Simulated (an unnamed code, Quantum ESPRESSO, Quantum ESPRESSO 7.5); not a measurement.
# Complex bands of CdS, zinc blende type, lattice constant set to 5.85 Å

How good a tunnel barrier is CdS, zinc blende type, lattice constant set to 5.85 Å?

Calculated with Quantum ESPRESSO 7.5; plane-wave DFT, LDA, GBRV ultrasoft pseudopotentials (cross-check by the unnamed code with PAW datasets).

### Step 1. The structure

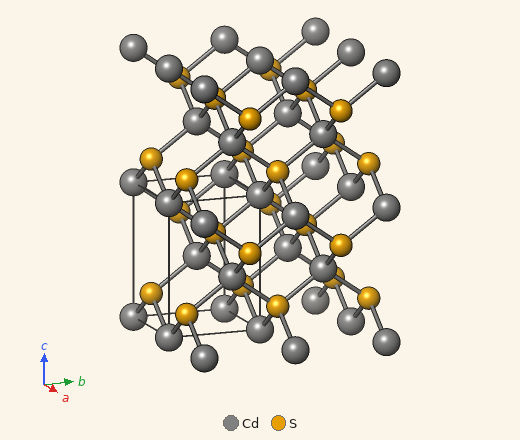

The starting structure, seen from the side, with the c axis up (cadmium grey, sulfur orange). 2×2×2 cells are drawn. Some periodic images of atoms are drawn too.

### Step 2. Ground state

pwcond needs a cell whose third axis lies along the current and stands perpendicular to the other two.

scf.in reads:

```
&control
  prefix = 'scf'
  outdir = './out'
  pseudo_dir = './pseudo'
  calculation = 'scf'
  tprnfor = .true.
/
&system
  ibrav = 0
  nat = 4
  ntyp = 2
  ecutwfc = 40
  ecutrho = 200
  occupations = 'fixed'
  nbnd = 22
/
&electrons
  conv_thr = 1e-09
  mixing_beta = 0.6
  electron_maxstep = 120
/
ATOMIC_SPECIES
  Cd  112.4140  cd_lda_v1.uspp.F.UPF
  S   32.0600  s_lda_v1.4.uspp.F.UPF
CELL_PARAMETERS angstrom
  4.13657466994130 0.00000000000000 0.00000000000000
  0.00000000000000 4.13657466994130 0.00000000000000
  0.00000000000000 0.00000000000000 5.85000000000000
ATOMIC_POSITIONS crystal
  Cd  0.000000000000 0.000000000000 0.000000000000
  S   0.500000000000 0.000000000000 0.250000000000
  Cd  0.500000000000 0.500000000000 0.500000000000
  S   0.000000000000 0.500000000000 0.750000000000
K_POINTS automatic
  6 6 6 0 0 0
```

Command:

```
$ OMP_NUM_THREADS=1 mpirun -n 2 pw.x -nk 2 -in scf.in > scf.out
```

What it wrote:

```text
Program PWSCF v.7.5 starts
[citation notice left out]

     Parallel version (MPI & OpenMP), running on       2 processor cores
     Number of MPI processes:                 2
     Threads/MPI process:                     1

     MPI processes distributed on     1 nodes
[...]
Current dimensions of program PWSCF are:
     Max number of different atomic species (ntypx) = 10
     Max number of k-points (npk) =  40000
     Max angular momentum in pseudopotentials (lmaxx) =  4
     Found identity + ( -0.5000 -0.5000 -0.5000) symmetry
     This is a supercell, fractional translations are disabled
     Message from routine setup:
     using ibrav=0 with symmetry is DISCOURAGED, use correct ibrav instead

     K-points division:     npool     =       2
     Subspace diagonalization in iterative solution of the eigenvalue problem:
     a serial algorithm will be used

     G-vector sticks info
     --------------------
     sticks:   dense  smooth     PW     G-vecs:    dense   smooth      PW
     Sum         973     777    241                32341    23149    3841

     Using Slab Decomposition

     bravais-lattice index     =            0
     lattice parameter (alat)  =       7.8170  a.u.
     unit-cell volume          =     675.5138 (a.u.)^3
     number of atoms/cell      =            4
     number of atomic types    =            2
     number of electrons       =        36.00
     number of Kohn-Sham states=           22
     kinetic-energy cutoff     =      40.0000  Ry
     charge density cutoff     =     200.0000  Ry
     scf convergence threshold =      1.0E-09
     mixing beta               =       0.6000
     number of iterations used =            8  plain     mixing
     Exchange-correlation=  SLA  PZ   NOGX NOGC
                           (   1   1   0   0   0   0   0)

     celldm(1)=   7.816993  celldm(2)=   0.000000  celldm(3)=   0.000000
     celldm(4)=   0.000000  celldm(5)=   0.000000  celldm(6)=   0.000000

     crystal axes: (cart. coord. in units of alat)
               a(1) = (   1.000000   0.000000   0.000000 )
               a(2) = (   0.000000   1.000000   0.000000 )
               a(3) = (   0.000000   0.000000   1.414214 )

     reciprocal axes: (cart. coord. in units 2 pi/alat)
               b(1) = (  1.000000  0.000000  0.000000 )
               b(2) = (  0.000000  1.000000  0.000000 )
               b(3) = (  0.000000  0.000000  0.707107 )

     PseudoPot. # 1 for Cd read from file:
     ./pseudo/cd_lda_v1.uspp.F.UPF
     Pseudo is Ultrasoft + core correction, Zval = 12.0
     Generated by new atomic code, or converted to UPF format
     Using radial grid of  889 points,  6 beta functions with:
                l(1) =   0
                l(2) =   0
                l(3) =   1
                l(4) =   1
                l(5) =   2
                l(6) =   2
     Q(r) pseudized with  6 coefficients,  rinner =    1.000   1.000   1.000
                                                       1.000   1.000

     PseudoPot. # 2 for S  read from file:
     ./pseudo/s_lda_v1.4.uspp.F.UPF
     Pseudo is Ultrasoft + core correction, Zval =  6.0
     Generated by new atomic code, or converted to UPF format
     Using radial grid of  907 points,  6 beta functions with:
                l(1) =   0
                l(2) =   0
                l(3) =   1
                l(4) =   1
                l(5) =   2
                l(6) =   2
     Q(r) pseudized with  8 coefficients,  rinner =    1.300   1.300   1.300
                                                       1.300   1.300

     atomic species   valence    mass     pseudopotential
     Cd               12.00   112.41400     Cd( 1.00)
     S                 6.00    32.06000     S ( 1.00)

      8 Sym. Ops. (no inversion) found

   Cartesian axes

     site n.     atom                  positions (alat units)
         1        Cd     tau(   1) = (   0.0000000   0.0000000   0.0000000  )
         2        S      tau(   2) = (   0.5000000   0.0000000   0.3535534  )
         3        Cd     tau(   3) = (   0.5000000   0.5000000   0.7071068  )
         4        S      tau(   4) = (   0.0000000   0.5000000   1.0606602  )

     number of k points=    40
                       cart. coord. in units 2pi/alat
        k(    1) = (   0.0000000   0.0000000   0.0000000), wk =   0.0092593
        k(    2) = (   0.0000000   0.0000000   0.1178511), wk =   0.0185185
        k(    3) = (   0.0000000   0.0000000   0.2357023), wk =   0.0185185
        k(    4) = (   0.0000000   0.0000000  -0.3535534), wk =   0.0092593
        k(    5) = (   0.0000000   0.1666667   0.0000000), wk =   0.0370370
        k(    6) = (   0.0000000   0.1666667   0.1178511), wk =   0.0740741
        k(    7) = (   0.0000000   0.1666667   0.2357023), wk =   0.0740741
        k(    8) = (   0.0000000   0.1666667  -0.3535534), wk =   0.0370370
        k(    9) = (   0.0000000   0.3333333   0.0000000), wk =   0.0370370
        k(   10) = (   0.0000000   0.3333333   0.1178511), wk =   0.0740741
[...]
k(   40) = (  -0.5000000  -0.5000000  -0.3535534), wk =   0.0092593

     Dense  grid:    32341 G-vectors     FFT dimensions: (  36,  36,  50)

     Smooth grid:    23149 G-vectors     FFT dimensions: (  32,  32,  45)

     Estimated max dynamical RAM per process >      91.74 MB

     Estimated total dynamical RAM >     175.58 MB

     Check: negative core charge=   -0.000002

     Initial potential from superposition of free atoms

     starting charge      34.9999, renormalised to      36.0000

     negative rho (up, down):  3.907E-02 0.000E+00
     Starting wfcs are   26 randomized atomic wfcs

     total cpu time spent up to now is        1.6 secs

     per-process dynamical memory:    47.6 Mb

     Self-consistent Calculation

     iteration #  1     ecut=    40.00 Ry     beta= 0.60
     Davidson diagonalization with overlap
     ethr =  1.00E-02,  avg # of iterations =  2.6

     Threshold (ethr) on eigenvalues was too large:
     Diagonalizing with lowered threshold

     Davidson diagonalization with overlap
     ethr =  5.47E-04,  avg # of iterations =  2.0

     negative rho (up, down):  3.782E-02 0.000E+00

     total cpu time spent up to now is        4.1 secs

     total energy              =    -277.31566814 Ry
     estimated scf accuracy    <       0.20110341 Ry

     iteration #  2     ecut=    40.00 Ry     beta= 0.60
[...]
negative rho (up, down):  3.862E-02 0.000E+00

[...]
total energy              =    -277.38292201 Ry
     estimated scf accuracy    <       0.05377973 Ry

     iteration #  3     ecut=    40.00 Ry     beta= 0.60
[...]
negative rho (up, down):  3.894E-02 0.000E+00

[...]
total energy              =    -277.39210934 Ry
     estimated scf accuracy    <       0.00148097 Ry

     iteration #  4     ecut=    40.00 Ry     beta= 0.60
[...]
negative rho (up, down):  3.895E-02 0.000E+00

[...]
total energy              =    -277.39260823 Ry
     estimated scf accuracy    <       0.00030080 Ry

     iteration #  5     ecut=    40.00 Ry     beta= 0.60
[...]
negative rho (up, down):  3.901E-02 0.000E+00

[...]
total energy              =    -277.39270349 Ry
     estimated scf accuracy    <       0.00002091 Ry

     iteration #  6     ecut=    40.00 Ry     beta= 0.60
[...]
negative rho (up, down):  3.904E-02 0.000E+00

[...]
total energy              =    -277.39272407 Ry
     estimated scf accuracy    <       0.00001556 Ry

     iteration #  7     ecut=    40.00 Ry     beta= 0.60
[...]
negative rho (up, down):  3.904E-02 0.000E+00

[...]
total energy              =    -277.39272830 Ry
     estimated scf accuracy    <       0.00000007 Ry

     iteration #  8     ecut=    40.00 Ry     beta= 0.60
[...]
c_bands:  3 eigenvalues not converged
     c_bands:  2 eigenvalues not converged
     c_bands:  1 eigenvalues not converged
     c_bands:  1 eigenvalues not converged
     c_bands:  1 eigenvalues not converged
[...]
negative rho (up, down):  3.905E-02 0.000E+00

[...]
total energy              =    -277.39272889 Ry
     estimated scf accuracy    <       0.00000114 Ry

     iteration #  9     ecut=    40.00 Ry     beta= 0.60
[...]
negative rho (up, down):  3.905E-02 0.000E+00

[...]
total energy              =    -277.39272909 Ry
     estimated scf accuracy    <       0.00000001 Ry

     iteration # 10     ecut=    40.00 Ry     beta= 0.60
[...]
negative rho (up, down):  3.905E-02 0.000E+00

[...]
End of self-consistent calculation

          k = 0.0000 0.0000 0.0000 (  2887 PWs)   bands (ev):

    -7.1108  -6.5286  -2.4780  -2.4779  -2.4779  -2.2736  -2.1306  -2.1306
    -2.0017  -2.0016  -1.9140  -1.5666   1.1888   3.3180   3.3180   5.2360
     5.2365   5.2365   6.0488   8.5521   9.3651  11.5399

          k = 0.0000 0.0000 0.1179 (  2878 PWs)   bands (ev):

    -7.0716  -6.5666  -2.4608  -2.4581  -2.4581  -2.2671  -2.1581  -2.1581
    -2.0095  -1.9958  -1.9199  -1.6847   1.4406   3.4295   3.4295   4.5742
     5.0792   5.0792   6.7633   8.6453   9.3975  11.1892

          k = 0.0000 0.0000 0.2357 (  2886 PWs)   bands (ev):

    -6.9643  -6.6717  -2.4049  -2.4020  -2.4020  -2.2634  -2.2297  -2.2297
    -2.0270  -1.9799  -1.9361  -1.9018   2.0544   3.6865   3.7412   3.7412
     4.6811   4.6811   7.7546   8.8284   9.4659  10.4773

          k = 0.0000 0.0000-0.3536 (  2854 PWs)   bands (ev):

    -6.8174  -6.8174  -2.3196  -2.3196  -2.3195  -2.3195  -2.3159  -2.3159
    -2.0210  -2.0210  -1.9579  -1.9579   2.8344   2.8344   4.1907   4.1907
     4.1907   4.1907   8.5701   8.5701   9.8099   9.8099

          k = 0.0000 0.1667 0.0000 (  2882 PWs)   bands (ev):

    -7.0349  -6.5318  -2.4557  -2.4428  -2.4221  -2.2720  -2.1565  -2.1252
    -2.0097  -1.9960  -1.9357  -1.4772   1.2023   2.8837   3.4839   4.0750
     4.9132   5.1575   7.0918   8.9902   9.9150  11.1688

          k = 0.0000 0.1667 0.1179 (  2875 PWs)   bands (ev):

    -7.0006  -6.5643  -2.4404  -2.4404  -2.3832  -2.2764  -2.1844  -2.1374
    -2.0024  -2.0023  -1.9356  -1.5816   1.3539   3.0708   3.5828   3.6470
     5.0253   5.0256   7.2710   9.0589   9.9307  11.1788

[...]
highest occupied, lowest unoccupied level (ev):     5.2365    6.0488

!    total energy              =    -277.39272909 Ry
     estimated scf accuracy    <          9.2E-10 Ry

     The total energy is the sum of the following terms:
     one-electron contribution =     -77.67824827 Ry
     hartree contribution      =      65.24035737 Ry
     xc contribution           =     -94.75806790 Ry
     ewald contribution        =    -170.19677028 Ry

     convergence has been achieved in  10 iterations

     negative rho (up, down):  3.905E-02 0.000E+00

     Forces acting on atoms (cartesian axes, Ry/au):

     atom    1 type  1   force =     0.00000000    0.00000000    0.00000000
     atom    2 type  2   force =     0.00000000    0.00000000   -0.00000017
     atom    3 type  1   force =     0.00000000    0.00000000    0.00000000
     atom    4 type  2   force =     0.00000000    0.00000000    0.00000017

     Total force =     0.000000     Total SCF correction =     0.000007
     SCF correction compared to forces is large: reduce conv_thr to get better values

[...]
=------------------------------------------------------------------------------=
   JOB DONE.
=------------------------------------------------------------------------------=
```

It took 24 s on 2 MPI ranks of Intel Xeon Platinum 8488C (Sapphire Rapids), shared host; peak memory 0.24 GiB.

Numbers from this step:

| Property | Result |
| --- | --- |
| free energy | -3774.1203 eV |
| valence top, on the run's zero | 5.237 eV |
| conduction bottom, on the run's zero | 6.049 eV |
| gap by band count | 0.8122 eV |

The program's own clock; routines nest. Time by routine:

```
     routine  wall time (s)  calls
       PWSCF          22.88      1
   electrons          20.93      1
     c_bands          16.98     11
     cegterg          14.55    220
       h_psi           9.61   1307
    vloc_psi           7.18   1307
        fftw            6.6  41720
    sum_band           2.85     11
      calbec           1.62   1607
    init_run           1.42      1
h_psi:calbec           1.25   1307
        newd           1.12     11
  add_vuspsi           1.03   1307
       s_psi           1.01   1307
```

The run needed 10 iterations to bring the estimated error under 1e-09 Ry.

(Continued in part 2 of 4.)

[Logs are printed without paths, hosts, clocks, repeated set-up lines and the standing remarks that a program may print on its own settings, such as how far it seeks lower states.]

[Hosts, paths, dates, database ids (printed as entryN), source tags and the programs' standing remarks are cut or masked in the printed files.]

[Maps of the electrostatic potential energy from the unnamed code leave out the sawtooth potential of an applied field or a dipole correction, so their vacuum need not be flat; planar profiles and work functions include it.]
